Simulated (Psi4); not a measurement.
## SiH3F: molecular dynamics (part 1 of 2)

SiH3F, computed with MP2/6-31G**, RHF (Psi4 1.11).

The geometry comes from this level: PBE0-D4/def2-TZVP (4 decimals).

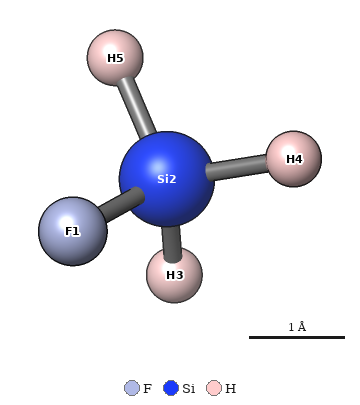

Figure 1. The input geometry (ball-and-stick view, seen at a tilt; atoms are numbered from 1 in the order of the input). Bond lengths as drawn: F–Si 1.60 Å and H–Si 1.48 Å.

Input file (fh3si_ase.py):
```python
import numpy as np
from ase.calculators.psi4 import Psi4
from ase.io import read
from ase import units
from ase.md.velocitydistribution import MaxwellBoltzmannDistribution, Stationary
from ase.md.verlet import VelocityVerlet

mol = read('fh3si.sdf')
calc = Psi4(atoms=mol, method='mp2', basis='6-31G**', memory='1600MB', num_threads=1, charge=0, multiplicity=1, label='fh3si')
calc.psi4.set_options({'freeze_core': 'true'})
mol.calc = calc

MaxwellBoltzmannDistribution(mol, temperature_K=1000.0, rng=np.random.default_rng(19))
Stationary(mol)
dyn = VelocityVerlet(mol, 0.5 * units.fs)
def show():
    ep, ek = mol.get_potential_energy(), mol.get_kinetic_energy()
    print(f'step {dyn.nsteps:3d}  Epot {ep:14.6f}  Ekin {ek:9.6f}  Etot {ep + ek:14.6f} eV  T {mol.get_temperature():7.1f} K')
dyn.attach(show)
dyn.run(40)
```

File fh3si.sdf:
```

     RDKit          3D

  5  4  0  0  0  0  0  0  0  0999 V2000
   -1.2746    0.1628    0.8580 F   0  0  0  0  0  0  0  0  0  0  0  0
    0.0433   -0.0193   -0.0307 Si  0  0  0  0  0  4  0  0  0  0  0  0
   -0.3678   -0.1926   -1.4437 H   0  0  0  0  0  0  0  0  0  0  0  0
    0.7686   -1.2179    0.4516 H   0  0  0  0  0  0  0  0  0  0  0  0
    0.8805    1.1934    0.1234 H   0  0  0  0  0  0  0  0  0  0  0  0
  2  1  1  0
  3  2  1  0
  4  2  1  0
  5  2  1  0
M  END
$$$$
```

Machine: 1 thread of AMD EPYC (Zen 3), 192 GiB of memory available, shared host.

Command:
```bash
python fh3si_ase.py
```

What the program printed:
```
gradient() will perform analytic gradient computation.
    SCF Algorithm Type (re)set to DF.

   => Loading Basis Set <=

    Name: 6-31G**
    Role: ORBITAL
    Keyword: BASIS

         ---------------------------------------------------------
                                   SCF
                              RHF Reference
                        1 Threads,   1525 MiB Core
         ---------------------------------------------------------

  ==> Geometry <==

    Molecular point group: c1
    Full point group: C1

    Geometry (in Angstrom), charge = 0, multiplicity = 1:

       Center              X                  Y                   Z               Mass
    ------------   -----------------  -----------------  -----------------  -----------------
         F           -0.839481709969     0.172840392107     0.593904353566    18.998403162730
         SI           0.474686795496    -0.101671941544    -0.333725590135    27.976926534650
         H            0.196458199654     0.052815560120    -1.751987775847     1.007825032230
         H            1.005409814434    -1.503621585462    -0.023724910537     1.007825032230
         H            1.445947116325     1.014993261437    -0.155791264167     1.007825032230

  Running in c1 symmetry.

  Rotational constants: A =      2.84169  B =      0.46124  C =      0.45004 [cm^-1]
  Rotational constants: A =  85191.63966  B =  13827.63251  C =  13491.83824 [MHz]
  Nuclear repulsion =   62.002209583040596

  Charge       = 0
  Multiplicity = 1
  Electrons    = 26
  Nalpha       = 13
  Nbeta        = 13

  ==> Algorithm <==

  SCF Algorithm Type is DF.
  DIIS enabled.
  MOM disabled.
  Fractional occupation disabled.
  Guess Type is SAD.
  Energy threshold   = 1.00e-10
  Density threshold  = 1.00e-10
  Integral threshold = 1.00e-12

  ==> Primary Basis <==

  Basis Set: 6-31G**
    Blend: 6-31G**
    Number of shells: 23
    Number of basis functions: 49
    Number of Cartesian functions: 49
    Spherical Harmonics?: false
    Max angular momentum: 2

   => Loading Basis Set <=

    Name: (6-31G** AUX)
    Role: JKFIT
    Keyword: DF_BASIS_SCF

  ==> Integral Setup <==

  DFHelper Memory: AOs need 0.006 GiB; user supplied 1.118 GiB.
  SCF_SUBTYPE=INCORE selected. In-core MEM_DF algorithm will be used.
  Using in-core AOs.

  ==> MemDFJK: Density-Fitted J/K Matrices <==

    J tasked:                   Yes
    K tasked:                   Yes
    wK tasked:                   No
    Memory [MiB]:              1144
    Algorithm:                 Core
    Schwarz Cutoff:           1E-12
    Mask sparsity (%):       0.0833
    Fitting Condition:        1E-10

   => Auxiliary Basis Set <=

  Basis Set: (6-31G** AUX)
    Blend: CC-PVDZ-JKFIT
    Number of shells: 87
    Number of basis functions: 286
    Number of Cartesian functions: 286
    Spherical Harmonics?: false
    Max angular momentum: 3

  Minimum eigenvalue in the overlap matrix is 7.6595669834E-03.
  Reciprocal condition number of the overlap matrix is 1.4780425434E-03.
    Using symmetric orthogonalization.

  ==> Pre-Iterations <==

  SCF Guess: Superposition of Atomic Densities via on-the-fly atomic UHF (no occupation information).

   -------------------------
    Irrep   Nso     Nmo
   -------------------------
     A         49      49
   -------------------------
    Total      49      49
   -------------------------

  ==> Iterations <==

                           Total Energy        Delta E     RMS |[F,P]|

   @DF-RHF iter SAD:  -389.37430929661230   -3.89374e+02   0.00000e+00
   @DF-RHF iter   1:  -390.10792278959599   -7.33613e-01   5.89060e-03 DIIS/ADIIS
   @DF-RHF iter   2:  -390.13619859369561   -2.82758e-02   3.71137e-03 DIIS/ADIIS
   @DF-RHF iter   3:  -390.14629990444820   -1.01013e-02   3.83228e-04 DIIS/ADIIS
   @DF-RHF iter   4:  -390.14672569750491   -4.25793e-04   4.86211e-05 DIIS
   @DF-RHF iter   5:  -390.14673409959391   -8.40209e-06   7.15660e-06 DIIS
   @DF-RHF iter   6:  -390.14673424253363   -1.42940e-07   1.10933e-06 DIIS
   @DF-RHF iter   7:  -390.14673424612965   -3.59603e-09   2.10481e-07 DIIS
   @DF-RHF iter   8:  -390.14673424626733   -1.37675e-10   5.05391e-08 DIIS
   @DF-RHF iter   9:  -390.14673424627529   -7.95808e-12   8.25145e-09 DIIS
   @DF-RHF iter  10:  -390.14673424627620   -9.09495e-13   1.46147e-09 DIIS
   @DF-RHF iter  11:  -390.14673424627546    7.38964e-13   2.77208e-10 DIIS
   @DF-RHF iter  12:  -390.14673424627597   -5.11591e-13   5.88927e-11 DIIS
  Energy and wave function converged.

  ==> Post-Iterations <==

    Orbital Energies [Eh]
    ---------------------

    Doubly Occupied:

       1A    -68.820711     2A    -26.284297     3A     -6.172158
       4A     -4.279200     5A     -4.278615     6A     -4.277794
       7A     -1.568343     8A     -0.764320     9A     -0.652516
      10A     -0.651076    11A     -0.633011    12A     -0.493852
      13A     -0.478162

    Virtual:

      14A      0.124997    15A      0.180898    16A      0.203817
      17A      0.281415    18A      0.298114    19A      0.378809
      20A      0.384859    21A      0.507764    22A      0.781911
      23A      0.788740    24A      0.826649    25A      0.849569
      26A      1.036227    27A      1.257357    28A      1.360924
      29A      1.422962    30A      1.554733    31A      1.609761
      32A      1.620829    33A      1.859063    34A      2.136150
      35A      2.139155    36A      2.187724    37A      2.191176
      38A      2.271836    39A      2.430851    40A      2.447989
      41A      2.492679    42A      2.528548    43A      2.562204
      44A      2.784274    45A      3.057802    46A      3.097026
      47A      3.218408    48A      3.352100    49A      4.442046

    Final Occupation by Irrep:
              A
    DOCC [    13 ]
    NA   [    13 ]
    NB   [    13 ]

  @DF-RHF Final Energy:  -390.14673424627597

   => Energetics <=

    Nuclear Repulsion Energy =             62.0022095830405959
    One-Electron Energy =                -665.5897778211332252
    Two-Electron Energy =                 213.4408339918167314
    Total Energy =                       -390.1467342462759689

Computation Completed

Properties will be evaluated at   0.000000,   0.000000,   0.000000 [a0]

Properties computed using the SCF density matrix

 Multipole Moments:

 ------------------------------------------------------------------------------------
     Multipole            Electronic (a.u.)      Nuclear  (a.u.)        Total (a.u.)
 ------------------------------------------------------------------------------------

 L = 1.  Multiply by 2.5417464519 to convert [e a0] to [Debye]
 Dipole X            :         -2.8040424            3.2845233            0.4804809
 Dipole Y            :          0.4002550           -0.5738275           -0.1735725
 Dipole Z            :          2.0621513           -2.3782638           -0.3161125
 Magnitude           :                                                    0.6007632

 ------------------------------------------------------------------------------------

	total time  =          0 seconds =       0.00 minutes

  //>>>>>>>>>>>>>>>>>>>>>>>>>>>>>>>>>>>//
  //               DFMP2               //
  //<<<<<<<<<<<<<<<<<<<<<<<<<<<<<<<<<<<//

   => Loading Basis Set <=

    Name: (6-31G** AUX)
    Role: RIFIT
    Keyword: DF_BASIS_MP2

	 --------------------------------------------------------
	                          DF-MP2
	      2nd-Order Density-Fitted Moller-Plesset Theory
	              RMP2 Wavefunction,   1 Threads

	 --------------------------------------------------------

   => Auxiliary Basis Set <=

  Basis Set: (6-31G** AUX)
    Blend: CC-PVDZ-RI
    Number of shells: 60
    Number of basis functions: 174
    Number of Cartesian functions: 201
    Spherical Harmonics?: true
    Max angular momentum: 3

	 --------------------------------------------------------
	                 NBF =    49, NAUX =   174
	 --------------------------------------------------------
	   CLASS    FOCC     OCC    AOCC    AVIR     VIR    FVIR
	   PAIRS       6      13       7      36      36       0
	 --------------------------------------------------------

  DFHelper Memory: AOs need 0.006 GiB; user supplied 1.118 GiB.
  SCF_SUBTYPE=INCORE selected. In-core MEM_DF algorithm will be used.
  Using in-core AOs.

         ------------------------------------------------------------
                                     CPHF
         ------------------------------------------------------------

  ==> Geometry <==

    Molecular point group: c1
    Full point group: C1

    Geometry (in Angstrom), charge = 0, multiplicity = 1:

       Center              X                  Y                   Z               Mass
    ------------   -----------------  -----------------  -----------------  -----------------
         F           -0.839481709969     0.172840392107     0.593904353566    18.998403162730
         SI           0.474686795496    -0.101671941544    -0.333725590135    27.976926534650
         H            0.196458199654     0.052815560120    -1.751987775847     1.007825032230
         H            1.005409814434    -1.503621585462    -0.023724910537     1.007825032230
         H            1.445947116325     1.014993261437    -0.155791264167     1.007825032230

  Nuclear repulsion =   62.002209583040596
  Reference energy  = -390.146734246275969

  ==> Basis Set <==

  Basis Set: 6-31G**
    Blend: 6-31G**
    Number of shells: 23
    Number of basis functions: 49
    Number of Cartesian functions: 49
    Spherical Harmonics?: false
    Max angular momentum: 2

   Number of roots    =         1
   Preconditioning    =    JACOBI
   Convergence cutoff =     1E-06
   Maximum iterations =       100

  ==> MemDFJK: Density-Fitted J/K Matrices <==

    J tasked:                   Yes
    K tasked:                   Yes
    wK tasked:                   No
    Memory [MiB]:              1144
    Algorithm:                 Core
    Schwarz Cutoff:           1E-12
    Mask sparsity (%):       0.0833
    Fitting Condition:        1E-10

   => Auxiliary Basis Set <=

  Basis Set: (6-31G** AUX)
    Blend: CC-PVDZ-JKFIT
    Number of shells: 87
    Number of basis functions: 286
    Number of Cartesian functions: 286
    Spherical Harmonics?: false
    Max angular momentum: 3

  ==> CPHF Iterations <==

  => Iterations <=

             Iter  Converged  Remaining    Residual
  CGR           1          0          1   9.768E-02
  CGR           2          0          1   1.180E-02
  CGR           3          0          1   2.932E-03
  CGR           4          0          1   6.660E-04
  CGR           5          0          1   9.387E-05
  CGR           6          0          1   1.180E-05
  CGR           7          0          1   1.620E-06
  CGR           8          1          0   3.625E-07

    CGRSolver converged.

  ==> DFCorrGrad: Density-Fitted Correlated Gradients <==

    Integrals threads:           1
    Memory [GiB]:            1.118
    Schwarz Cutoff:          0E+00
    Fitting Condition:       1E-10

   => Auxiliary Basis Set <=

  Basis Set: (6-31G** AUX)
    Blend: CC-PVDZ-JKFIT
    Number of shells: 87
    Number of basis functions: 286
    Number of Cartesian functions: 286
    Spherical Harmonics?: false
    Max angular momentum: 3

	-----------------------------------------------------------
	 ==================> DF-MP2 Energies <====================
	-----------------------------------------------------------
	 Reference Energy          =    -390.1467342462759689 [Eh]
	 Singles Energy            =      -0.0000000000000000 [Eh]
	 Same-Spin Energy          =      -0.0624056250256238 [Eh]
	 Opposite-Spin Energy      =      -0.2109480339635735 [Eh]
	 Correlation Energy        =      -0.2733536589891973 [Eh]
	 Total Energy              =    -390.4200879052651771 [Eh]
	-----------------------------------------------------------
	 ================> DF-SCS-MP2 Energies <==================
	-----------------------------------------------------------
	 SCS Same-Spin Scale       =       0.3333333333333333 [-]
	 SCS Opposite-Spin Scale   =       1.2000000000000000 [-]
	 SCS Same-Spin Energy      =      -0.0208018750085413 [Eh]
	 SCS Opposite-Spin Energy  =      -0.2531376407562881 [Eh]
	 SCS Correlation Energy    =      -0.2739395157648294 [Eh]
	 SCS Total Energy          =    -390.4206737620407921 [Eh]
	-----------------------------------------------------------

  -Total Gradient:
     Atom            X                  Y                   Z
    ------   -----------------  -----------------  -----------------
       1       -0.008193543244     0.002945749254     0.007316703280
       2       -0.007744557523     0.002337253069    -0.008483686210
       3        0.009113811652     0.006424931716     0.006957263923
       4        0.005771588073    -0.021049390697     0.003120907737
       5        0.001052701045     0.009341456658    -0.008911188731

	total time  =          1 seconds =       0.02 minutes
```

Run time: the Psi4 run behind this (5 atoms in its input) took 42 s of wall time on one thread of AMD EPYC 7R43 (Zen 3). The machine was shared with other jobs.
